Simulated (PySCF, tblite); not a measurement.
# C₄H₆O: Lewis adducts, NMR shifts, part 3 of 4

tblite 0.8.0 and PySCF 2.14.0. Atoms count from 0. Earlier steps stand in the parts before.

### 17 Harmonic vibrations (C₅H₉O−): PBE0-D3(BJ)/ma-def2-SVP

Job settings and geometry (Å):

```
{"job": {"xc": "PBE0", "basis": "ma-def2-SVP", "d3": "d3bj", "grid": 2, "kind": "hessian"}, "charge": -1, "multiplicity": 1}
O      2.554401    -0.054303     0.230292
C      1.398336    -0.588855     0.580036
C      0.248965    -0.296310    -0.415232
C     -1.190058    -0.270477     0.015451
C     -0.472613     1.006986    -0.344168
H      0.972275    -0.197040     1.576558
H      0.458748    -0.680083    -1.423086
H     -1.967074    -0.646701    -0.661110
H     -1.394413    -0.455220     1.076982
H     -0.754290     1.521319    -1.269916
H     -0.180503     1.677657     0.472268
C      1.461185    -2.128950     0.777395
H      1.770163    -2.603695    -0.171727
H      2.233440    -2.360622     1.529420
H      0.498168    -2.570157     1.103418
```

The log of the run:

```text
coarse grid: 12096 points
cycle   1  E = -270.3737417544  dE =  6.797e-01  |g| = 9.380e-01  |ddm| = 4.414e+00
cycle   2  E = -265.3418424663  dE =  5.032e+00  |g| = 3.085e+00  |ddm| = 1.573e+03
cycle   3  E = -270.5105048461  dE = -5.169e+00  |g| = 5.378e-01  |ddm| = 1.573e+03
cycle   4  E = -270.5719499610  dE = -6.145e-02  |g| = 2.818e-01  |ddm| = 1.758e+00
cycle   5  E = -270.5932152029  dE = -2.127e-02  |g| = 4.324e-02  |ddm| = 2.956e+00
cycle   6  E = -270.5935873337  dE = -3.721e-04  |g| = 1.849e-02  |ddm| = 7.320e-01
cycle   7  E = -270.5936628689  dE = -7.554e-05  |g| = 7.654e-03  |ddm| = 7.659e-02
cycle   8  E = -270.5936756899  dE = -1.282e-05  |g| = 1.295e-03  |ddm| = 2.773e-02
cycle   9  E = -270.5936760252  dE = -3.352e-07  |g| = 8.547e-04  |ddm| = 9.546e-03
final grid: 115600 points
cycle  10  E = -270.6396653695  dE = -2.340e-05  |g| = 1.157e-02  |ddm| = 2.978e-01
cycle  11  E = -270.6396054804  dE =  5.989e-05  |g| = 2.069e-02  |ddm| = 1.775e-01
cycle  12  E = -270.6396930775  dE = -8.760e-05  |g| = 2.362e-03  |ddm| = 1.904e-01
cycle  13  E = -270.6396944411  dE = -1.364e-06  |g| = 1.935e-04  |ddm| = 2.866e-02
cycle  14  E = -270.6396944484  dE = -7.313e-09  |g| = 1.086e-04  |ddm| = 4.208e-03
cycle  15  E = -270.6396944512  dE = -2.861e-09  |g| = 2.445e-05  |ddm| = 6.402e-04
cycle  16  E = -270.6396944514  dE = -1.590e-10  |g| = 4.495e-06  |ddm| = 6.591e-04
cycle  17  E = -270.6396944514  dE = -8.299e-12  |g| = 1.489e-06  |ddm| = 1.309e-04
converged SCF energy = -270.6396944514

mode    cm-1
  1     103.0
  2     200.4
  3     244.0
  4     299.2
  5     368.8
  6     482.1
  7     511.5
  8     737.2
  9     787.6
 10     806.5
 11     884.5
 12     928.9
 13     953.4
 14     979.8
 15    1028.3
 16    1036.4
 17    1069.5
 18    1109.5
 19    1152.2
 20    1170.7
 21    1215.5
 22    1262.3
 23    1281.3
 24    1313.8
 25    1327.2
 26    1358.7
 27    1420.6
 28    1430.6
 29    1450.2
 30    1484.3
 31    2500.9
 32    2987.3
 33    3081.3
 34    3102.4
 35    3111.6
 36    3116.7
 37    3132.1
 38    3190.0
 39    3206.1
ZPE 333.919  H(298)-E 353.542  G(298)-E 255.520 kJ/mol  S 328.77 J/(mol K)
```

Wall time 9.7 min (1 thread of Arm Neoverse V1, shared host); peak memory 2.2 GiB.

Zero-point energy 333.92 kJ/mol (xTB gave 326.98).

### 18 Single point (C5H9O−): wB97X-D3(BJ)/ma-def2-TZVP

Geometry: PBE0-D3(BJ)/ma-def2-SVP.

Settings changed since step 17:

```diff
@@ -1,2 +1,2 @@
-{"job": {"xc": "PBE0", "basis": "ma-def2-SVP", "d3": "d3bj", "grid": 2, "kind": "hessian"}, "charge": -1, "multiplicity": 1}
+{"job": {"kind": "sp", "xc": "wB97X", "basis": "ma-def2-TZVP", "d3": "d3bj", "grid": 2}, "charge": -1, "multiplicity": 1}
 O      2.554401    -0.054303     0.230292
```

The log of the run:

```text
coarse grid: 12096 points
cycle   1  E = -271.1639856070  dE =  9.820e-01  |g| = 9.724e-01  |ddm| = 2.794e+00
cycle   2  E = -267.0572747065  dE =  4.107e+00  |g| = 2.948e+00  |ddm| = 5.703e+03
cycle   3  E = -271.3058165608  dE = -4.249e+00  |g| = 4.809e-01  |ddm| = 5.701e+03
cycle   4  E = -271.3577176809  dE = -5.190e-02  |g| = 2.615e-01  |ddm| = 1.362e+00
cycle   5  E = -271.3731266247  dE = -1.541e-02  |g| = 3.971e-02  |ddm| = 1.678e+00
cycle   6  E = -271.3736945053  dE = -5.679e-04  |g| = 1.532e-02  |ddm| = 1.439e+00
cycle   7  E = -271.3737536016  dE = -5.910e-05  |g| = 7.782e-03  |ddm| = 5.843e-01
cycle   8  E = -271.3737668338  dE = -1.323e-05  |g| = 2.747e-03  |ddm| = 2.825e-01
cycle   9  E = -271.3737689900  dE = -2.156e-06  |g| = 9.221e-04  |ddm| = 1.827e-01
final grid: 115600 points
cycle  10  E = -271.3605967519  dE = -5.263e-05  |g| = 5.882e-03  |ddm| = 1.040e-01
cycle  11  E = -271.3605942048  dE =  2.547e-06  |g| = 7.210e-03  |ddm| = 5.932e-02
cycle  12  E = -271.3606030149  dE = -8.810e-06  |g| = 5.594e-04  |ddm| = 3.816e-02
cycle  13  E = -271.3606030814  dE = -6.650e-08  |g| = 2.443e-04  |ddm| = 5.097e-03
cycle  14  E = -271.3606031005  dE = -1.910e-08  |g| = 4.003e-05  |ddm| = 2.225e-03
cycle  15  E = -271.3606031021  dE = -1.581e-09  |g| = 1.835e-05  |ddm| = 1.624e-03
converged SCF energy = -271.3606031021
```

It took 22 s on 1 thread of Arm Neoverse V1, shared host; peak memory 1.1 GiB.

### 19 Single point (C5H9O−): wB97X-D3(BJ)/ma-def2-TZVP in dichloromethane

Geometry: PBE0-D3(BJ)/ma-def2-SVP.

Settings changed since step 18:

```diff
@@ -1,2 +1,2 @@
-{"job": {"kind": "sp", "xc": "wB97X", "basis": "ma-def2-TZVP", "d3": "d3bj", "grid": 2}, "charge": -1, "multiplicity": 1}
+{"job": {"kind": "sp", "xc": "wB97X", "basis": "ma-def2-TZVP", "d3": "d3bj", "grid": 2, "solvent": "dichloromethane"}, "charge": -1, "multiplicity": 1}
 O      2.554401    -0.054303     0.230292
```

The log of the run:

```text
final grid: 115600 points
cycle   1  E = -271.4541836153  dE = -4.630e-03  |g| = 5.415e-02  |ddm| = 3.184e+00
cycle   2  E = -271.4544868914  dE = -3.033e-04  |g| = 6.034e-02  |ddm| = 6.455e-01
cycle   3  E = -271.4551283858  dE = -6.415e-04  |g| = 7.431e-03  |ddm| = 1.645e-01
cycle   4  E = -271.4551665711  dE = -3.819e-05  |g| = 4.728e-03  |ddm| = 1.737e-01
cycle   5  E = -271.4551755621  dE = -8.991e-06  |g| = 7.535e-04  |ddm| = 6.724e-02
cycle   6  E = -271.4551761387  dE = -5.765e-07  |g| = 2.785e-04  |ddm| = 1.415e-02
cycle   7  E = -271.4551762159  dE = -7.725e-08  |g| = 1.225e-04  |ddm| = 3.022e-03
cycle   8  E = -271.4551762284  dE = -1.250e-08  |g| = 2.993e-05  |ddm| = 1.139e-03
cycle   9  E = -271.4551762298  dE = -1.412e-09  |g| = 7.771e-06  |ddm| = 4.905e-04
converged SCF energy = -271.4551762298
```

Run time: 22 s. Hardware: 1 thread of Arm Neoverse V1, shared host; peak memory 1.3 GiB.

### 20 Single point (CH3−): wB97X-D3(BJ)/ma-def2-TZVP in dichloromethane

Geometry: PBE0-D3(BJ)/ma-def2-SVP.

Job settings and geometry (Å):

```
{"job": {"kind": "sp", "xc": "wB97X", "basis": "ma-def2-TZVP", "d3": "d3bj", "grid": 2, "solvent": "dichloromethane"}, "charge": -1, "multiplicity": 1}
C      0.132473    -0.101303     0.226832
H      0.872309    -0.010293    -0.598983
H     -0.683927    -0.781647    -0.101811
H     -0.300412     0.903247     0.428426
```

The log of the run:

```text
final grid: 27328 points
cycle   1  E = -39.9758235783  dE = -4.278e-03  |g| = 4.648e-02  |ddm| = 3.141e-01
cycle   2  E = -39.9765086307  dE = -6.851e-04  |g| = 3.417e-02  |ddm| = 1.233e-01
cycle   3  E = -39.9768878694  dE = -3.792e-04  |g| = 7.286e-03  |ddm| = 3.562e-02
cycle   4  E = -39.9769640718  dE = -7.620e-05  |g| = 1.414e-03  |ddm| = 4.910e-02
cycle   5  E = -39.9769697057  dE = -5.634e-06  |g| = 5.692e-04  |ddm| = 8.139e-03
cycle   6  E = -39.9769706710  dE = -9.652e-07  |g| = 1.324e-04  |ddm| = 4.193e-03
cycle   7  E = -39.9769707165  dE = -4.557e-08  |g| = 4.849e-05  |ddm| = 9.123e-04
cycle   8  E = -39.9769707205  dE = -3.977e-09  |g| = 4.683e-06  |ddm| = 3.248e-04
converged SCF energy = -39.9769707205
```

Run time: 0.46 s. Hardware: 1 thread of Arm Neoverse V1, shared host.

### 21 Lewis adducts: wB97X-D3(BJ)/ma-def2-TZVP

This step combines the energies above: geometries from PBE0-D3(BJ)/ma-def2-SVP, zero-point and thermal terms from PBE0-D3(BJ)/ma-def2-SVP.

Job settings and geometry (Å):

```
{"job": {"kind": "la", "atoms": [1], "partners": ["H-", "CH3-"], "geom": {"xc": "PBE0", "basis": "ma-def2-SVP", "d3": "d3bj", "grid": 1}, "hess": 1, "level": {"xc": "wB97X", "basis": "ma-def2-TZVP", "d3": "d3bj", "solvents": ["dichloromethane"]}}, "charge": 0, "multiplicity": 1}
O      2.541035    -0.805672     0.089983
C      1.460094    -0.387218     0.417429
C      0.306754    -0.213800    -0.485513
C     -1.077733    -0.419022     0.091593
C     -0.618870     0.955321    -0.220295
H      1.261420    -0.088693     1.483166
H      0.486323    -0.508940    -1.522820
H     -1.812283    -0.895577    -0.562162
H     -1.148071    -0.717596     1.142159
H     -1.021042     1.466951    -1.098029
H     -0.364600     1.619001     0.611933
```

Output (the driver's rows laid out field by field):

```text
Lewis adducts, wB97X-D3(BJ)/ma-def2-TZVP // PBE0-D3(BJ)/ma-def2-SVP

row 1
  formula                 C4H7O
  charge                  -1
  multiplicity            1
  smiles                  [O-]CC1CC1
  kept                    yes
  pieces                  1
  point_group             C1
  partner                 H-
  start_atom              1
  bound_to                1 C 1.147
  nearest                 1 C 1.147
  parent_bonds_kept       yes
  electronic              152.21
  enthalpy                137.11
  free_energy             105.67
  solution                dichloromethane 78.92
  partner_charge          -0.008

row 2
  formula                 C5H9O
  charge                  -1
  multiplicity            1
  smiles                  C[C@@H]([O-])C1CC1
  kept                    yes
  pieces                  1
  point_group             C1
  partner                 CH3-
  start_atom              1
  bound_to                1 C 1.554
  nearest                 1 C 1.554
  parent_bonds_kept       yes
  electronic              215.0
  enthalpy                202.14
  free_energy             153.46
  solution                dichloromethane 162.13
  partner_charge          -0.132
```

It took 20 min on 1 thread of Arm Neoverse V1, shared host.

Some single points behind these values are not shown above.

Energy given off on binding (kJ/mol, gas phase, 298 K for the thermal columns):

| partner | nearest atom | electronic | enthalpy | free energy |
| --- | --- | --- | --- | --- |
| H- | C1, 1.15 Å | 152.2 | 137.1 | 105.7 |
| CH3- | C1, 1.55 Å | 215.0 | 202.1 | 153.5 |

Enthalpies in a continuum (kJ/mol, same sign): dichloromethane: H- 78.9, CH3- 162.1.

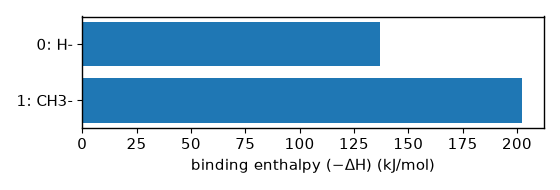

Energy given off on binding, as enthalpies.

### 22 NMR shifts: GIAO PBE0/pcSseg-1

Settings changed since step 21:

```diff
@@ -1,2 +1,2 @@
-{"job": {"kind": "la", "atoms": [1], "partners": ["H-", "CH3-"], "geom": {"xc": "PBE0", "basis": "ma-def2-SVP", "d3": "d3bj", "grid": 1}, "hess": 1, "level": {"xc": "wB97X", "basis": "ma-def2-TZVP", "d3": "d3bj", "solvents": ["dichloromethane"]}}, "charge": 0, "multiplicity": 1}
+{"job": {"kind": "nmr", "xc": "PBE0", "basis": "pcSseg-1", "pop": false}, "charge": 0, "multiplicity": 1}
 O      2.541035    -0.805672     0.089983
```

Method: GIAO PBE0/pcSseg-1 NMR shielding, non-relativistic, gas phase.

The log of the run:

```text
coarse grid: 9152 points
cycle   1  E = -230.7709522273  dE =  7.627e-01  |g| = 7.461e-01  |ddm| = 2.858e+00
cycle   2  E = -230.3876002563  dE =  3.834e-01  |g| = 1.585e+00  |ddm| = 2.425e+00
cycle   3  E = -230.8805810519  dE = -4.930e-01  |g| = 1.276e-01  |ddm| = 1.913e+00
cycle   4  E = -230.8838010002  dE = -3.220e-03  |g| = 6.493e-02  |ddm| = 1.597e-01
cycle   5  E = -230.8847897171  dE = -9.887e-04  |g| = 1.016e-02  |ddm| = 5.933e-02
cycle   6  E = -230.8848104526  dE = -2.074e-05  |g| = 3.622e-03  |ddm| = 9.400e-03
cycle   7  E = -230.8848133266  dE = -2.874e-06  |g| = 8.130e-04  |ddm| = 4.936e-03
final grid: 88272 points
cycle   8  E = -230.9254783274  dE = -7.850e-06  |g| = 1.205e-02  |ddm| = 2.321e-02
cycle   9  E = -230.9253959119  dE =  8.242e-05  |g| = 2.397e-02  |ddm| = 2.735e-02
cycle  10  E = -230.9255070369  dE = -1.111e-04  |g| = 1.768e-03  |ddm| = 1.949e-02
cycle  11  E = -230.9255077164  dE = -6.795e-07  |g| = 1.793e-04  |ddm| = 1.376e-03
cycle  12  E = -230.9255077233  dE = -6.962e-09  |g| = 8.087e-05  |ddm| = 3.097e-04
cycle  13  E = -230.9255077249  dE = -1.513e-09  |g| = 1.541e-05  |ddm| = 8.238e-05
cycle  14  E = -230.9255077249  dE = -5.042e-11  |g| = 5.120e-06  |ddm| = 1.744e-05
converged SCF energy = -230.9255077249

GIAO shielding tensors (ppm)
atom      isotropic    diamagn.    paramagn.     s11        s22        s33       span
  0 O     -343.102     396.186    -739.288   -907.864   -455.403    333.960   1241.824
  1 C      -18.492     247.070    -265.562   -122.422     -5.814     72.762    195.184
  2 C      160.074     253.755     -93.681    105.490    146.932    227.799    122.308
  3 C      178.108     251.863     -73.755    151.432    179.072    203.819     52.387
  4 C      178.160     251.881     -73.721    151.383    179.244    203.854     52.471
  5 H       22.814      28.365      -5.550     20.051     20.669     27.722      7.671
  6 H       29.768      31.616      -1.848     24.244     27.330     37.732     13.488
  7 H       30.294      29.894       0.399     24.903     26.206     39.772     14.868
  8 H       30.422      30.367       0.055     24.922     26.995     39.349     14.427
  9 H       30.292      29.910       0.382     24.905     26.203     39.768     14.864
 10 H       30.444      30.382       0.062     24.948     27.014     39.370     14.423
```

It took 7 s on 1 thread of Arm Neoverse V1, shared host; peak memory 0.57 GiB.

No reference compound was run at this level, so shieldings alone are listed. Atoms listed in one row are averaged.

```
  atoms                               environment  σ (ppm)
     C1                  aldehyde carbonyl carbon    -18.5
     C2                three-membered-ring carbon    160.1
 C3, C4                three-membered-ring carbon    178.1
     H5   hydrogen on an aldehyde carbonyl carbon    22.81
     H6  hydrogen on a three-membered-ring carbon    29.77
 H7, H9  hydrogen on a three-membered-ring carbon    30.29
H8, H10  hydrogen on a three-membered-ring carbon    30.43
     O0                           aldehyde oxygen   -343.1
```

Ring of atoms C2, C3, C4: NICS(0) -42.1, NICS(1) -8.5, NICS(1)zz -24.1 ppm (means of both faces).

In rings of three or four atoms NICS is ruled by the nearby σ bonds, so it says little on aromaticity.

### 23 NMR shifts (C4H7O−): GIAO PBE0/pcSseg-1

Job settings and geometry (Å):

```
{"job": {"kind": "nmr", "xc": "PBE0", "basis": "pcSseg-1", "pop": false}, "charge": -1, "multiplicity": 1}
O      2.567660    -0.446905     0.110210
C      1.354331    -0.801302     0.475957
C      0.212762    -0.333153    -0.454490
C     -1.189144    -0.191527     0.061636
C     -0.373711     1.029781    -0.282978
H      1.013879    -0.421761     1.508634
H      0.328425    -0.682234    -1.489386
H     -2.039242    -0.454112    -0.579596
H     -1.346053    -0.413620     1.124842
H     -0.660028     1.615640    -1.164496
H      0.027480     1.628291     0.543703
H      1.179301    -1.931467     0.566090
```

Level: GIAO PBE0/pcSseg-1 NMR shielding, non-relativistic, gas phase.

The log of the run:

```text
coarse grid: 9776 points
cycle   1  E = -231.2509751192  dE =  6.713e-01  |g| = 9.734e-01  |ddm| = 2.952e+00
cycle   2  E = -226.5010306567  dE =  4.750e+00  |g| = 3.066e+00  |ddm| = 1.813e+01
cycle   3  E = -231.3742000027  dE = -4.873e+00  |g| = 5.482e-01  |ddm| = 1.815e+01
cycle   4  E = -231.4403753942  dE = -6.618e-02  |g| = 2.928e-01  |ddm| = 8.520e-01
cycle   5  E = -231.4620525822  dE = -2.168e-02  |g| = 4.087e-02  |ddm| = 5.580e-01
cycle   6  E = -231.4623957403  dE = -3.432e-04  |g| = 1.099e-02  |ddm| = 8.574e-02
cycle   7  E = -231.4624186384  dE = -2.290e-05  |g| = 6.480e-03  |ddm| = 1.516e-02
cycle   8  E = -231.4624270727  dE = -8.434e-06  |g| = 9.276e-04  |ddm| = 6.906e-03
final grid: 93648 points
cycle   9  E = -231.5032694426  dE = -2.136e-05  |g| = 9.492e-03  |ddm| = 2.556e-02
cycle  10  E = -231.5032384590  dE =  3.098e-05  |g| = 1.580e-02  |ddm| = 3.173e-02
cycle  11  E = -231.5032871652  dE = -4.871e-05  |g| = 1.481e-03  |ddm| = 2.402e-02
cycle  12  E = -231.5032876446  dE = -4.794e-07  |g| = 1.538e-04  |ddm| = 2.329e-03
cycle  13  E = -231.5032876502  dE = -5.585e-09  |g| = 5.320e-05  |ddm| = 3.127e-04
cycle  14  E = -231.5032876508  dE = -6.081e-10  |g| = 1.695e-05  |ddm| = 6.866e-05
converged SCF energy = -231.5032876508

GIAO shielding tensors (ppm)
atom      isotropic    diamagn.    paramagn.     s11        s22        s33       span
  0 O      200.469     396.784    -196.315     45.560    253.054    302.792    257.233
  1 C       90.882     231.654    -140.773     52.226     71.175    149.244     97.018
  2 C      159.050     248.944     -89.894    126.074    142.918    208.157     82.082
  3 C      187.056     252.797     -65.741    166.456    177.186    217.525     51.069
  4 C      177.098     251.045     -73.948    146.381    170.288    214.624     68.243
  5 H       26.730      27.510      -0.780     21.275     28.636     30.280      9.005
  6 H       30.926      31.843      -0.917     27.066     27.715     37.998     10.932
  7 H       31.699      31.335       0.364     26.064     27.669     41.363     15.299
  8 H       31.635      31.131       0.504     25.211     29.394     40.300     15.089
  9 H       31.251      31.218       0.033     25.496     27.589     40.667     15.171
 10 H       31.260      31.007       0.253     25.821     28.226     39.732     13.911
 11 H       24.453      26.620      -2.167     18.610     25.937     28.813     10.202
```

Run time: 7.7 s. Hardware: 1 thread of Arm Neoverse V1, shared host; peak memory 0.6 GiB.

No reference compound was run at this level, so shieldings alone are listed. Atoms listed in one row are averaged.

```
  atoms                          environment  σ (ppm)
     C1           carbon bonded to C, O, 2 H     90.9
     C2              carbon bonded to 3 C, H    159.0
 C3, C4            carbon bonded to 2 C, 2 H    182.1
H5, H11  hydrogen on a carbon bonded to C, O    25.59
     H6   hydrogen on a carbon bonded to 3 C    30.93
H8, H10   hydrogen on a carbon bonded to 2 C    31.45
 H7, H9   hydrogen on a carbon bonded to 2 C    31.47
     O0                   oxygen bonded to C    200.5
```

Ring of atoms C2, C3, C4: NICS(0) -41.3, NICS(1) -9.2, NICS(1)zz -22.4 ppm (means of both faces).

In rings of three or four atoms NICS is ruled by the nearby σ bonds, so it says little on aromaticity.

### 24 NMR shifts (C₅H₉O−): GIAO PBE0/pcSseg-1

Job settings and geometry (Å):

```
{"job": {"kind": "nmr", "xc": "PBE0", "basis": "pcSseg-1", "pop": false}, "charge": -1, "multiplicity": 1}
O      2.554401    -0.054303     0.230292
C      1.398336    -0.588855     0.580036
C      0.248965    -0.296310    -0.415232
C     -1.190058    -0.270477     0.015451
C     -0.472613     1.006986    -0.344168
H      0.972275    -0.197040     1.576558
H      0.458748    -0.680083    -1.423086
H     -1.967074    -0.646701    -0.661110
H     -1.394413    -0.455220     1.076982
H     -0.754290     1.521319    -1.269916
H     -0.180503     1.677657     0.472268
C      1.461185    -2.128950     0.777395
H      1.770163    -2.603695    -0.171727
H      2.233440    -2.360622     1.529420
H      0.498168    -2.570157     1.103418
```

Level: GIAO PBE0/pcSseg-1 NMR shielding, non-relativistic, gas phase.

The log of the run:

```text
coarse grid: 12096 points
cycle   1  E = -270.4999110133  dE =  7.382e-01  |g| = 9.949e-01  |ddm| = 3.288e+00
cycle   2  E = -265.8042012924  dE =  4.696e+00  |g| = 3.125e+00  |ddm| = 1.783e+01
cycle   3  E = -270.6288732190  dE = -4.825e+00  |g| = 5.867e-01  |ddm| = 1.781e+01
cycle   4  E = -270.7059238569  dE = -7.705e-02  |g| = 2.713e-01  |ddm| = 8.468e-01
cycle   5  E = -270.7250704410  dE = -1.915e-02  |g| = 4.779e-02  |ddm| = 5.725e-01
cycle   6  E = -270.7255044589  dE = -4.340e-04  |g| = 1.640e-02  |ddm| = 8.377e-02
cycle   7  E = -270.7255623865  dE = -5.793e-05  |g| = 6.441e-03  |ddm| = 1.888e-02
cycle   8  E = -270.7255714792  dE = -9.093e-06  |g| = 8.203e-04  |ddm| = 7.101e-03
final grid: 115600 points
cycle   9  E = -270.7728554002  dE = -3.055e-05  |g| = 1.053e-02  |ddm| = 3.177e-02
cycle  10  E = -270.7728143890  dE =  4.101e-05  |g| = 1.793e-02  |ddm| = 3.659e-02
cycle  11  E = -270.7728776707  dE = -6.328e-05  |g| = 1.796e-03  |ddm| = 2.822e-02
cycle  12  E = -270.7728783784  dE = -7.077e-07  |g| = 1.710e-04  |ddm| = 3.075e-03
cycle  13  E = -270.7728783850  dE = -6.587e-09  |g| = 7.064e-05  |ddm| = 3.463e-04
cycle  14  E = -270.7728783861  dE = -1.050e-09  |g| = 2.455e-05  |ddm| = 9.860e-05
cycle  15  E = -270.7728783862  dE = -1.498e-10  |g| = 4.253e-06  |ddm| = 4.411e-05
converged SCF energy = -270.7728783862

GIAO shielding tensors (ppm)
atom      isotropic    diamagn.    paramagn.     s11        s22        s33       span
  0 O      164.154     397.167    -233.013      8.904    190.697    292.861    283.958
  1 C       92.311     230.077    -137.767     55.564     85.032    136.336     80.772
  2 C      156.248     248.916     -92.668    124.807    135.325    208.611     83.804
  3 C      183.676     253.364     -69.688    161.425    175.966    213.636     52.211
  4 C      177.886     251.089     -73.204    148.866    170.760    214.032     65.166
  5 H       27.118      28.643      -1.525     23.941     27.390     30.022      6.081
  6 H       31.613      32.828      -1.215     27.709     29.660     37.469      9.760
  7 H       31.536      31.791      -0.255     26.170     27.341     41.097     14.927
  8 H       31.567      31.856      -0.289     25.884     29.344     39.473     13.589
  9 H       31.335      31.451      -0.117     25.530     27.476     40.997     15.467
 10 H       31.101      31.334      -0.233     25.609     28.313     39.382     13.773
 11 C      150.033     250.307    -100.274    127.994    139.155    182.951     54.958
 12 H       30.740      30.808      -0.068     27.938     30.902     33.379      5.441
 13 H       30.597      30.103       0.494     27.703     28.419     35.670      7.967
 14 H       30.126      31.159      -1.033     25.676     29.790     34.912      9.236
```

Wall time 14 s (1 thread of Arm Neoverse V1, shared host); peak memory 0.78 GiB.

No reference compound was run at this level, so shieldings alone are listed. Atoms listed in one row are averaged.

```csv
atoms,environment,σ (ppm)
C1,"carbon bonded to 2 C, O, H",92.3
C11,"carbon bonded to C, 3 H",150.0
C2,"carbon bonded to 3 C, H",156.2
C4,"carbon bonded to 2 C, 2 H",177.9
C3,"carbon bonded to 2 C, 2 H",183.7
H5,"hydrogen on a carbon bonded to 2 C, O",27.12
"H12, H13, H14",hydrogen on a carbon bonded to C,30.49
H10,hydrogen on a carbon bonded to 2 C,31.10
H9,hydrogen on a carbon bonded to 2 C,31.33
H7,hydrogen on a carbon bonded to 2 C,31.54
H8,hydrogen on a carbon bonded to 2 C,31.57
H6,hydrogen on a carbon bonded to 3 C,31.61
O0,oxygen bonded to C,164.2
```

Ring of atoms C2, C3, C4: NICS(0) -41.4, NICS(1) -9.1, NICS(1)zz -21.9 ppm (means of both faces).

In rings of three or four atoms NICS is ruled by the nearby σ bonds, so it says little on aromaticity.

[end of part 3 of 4]
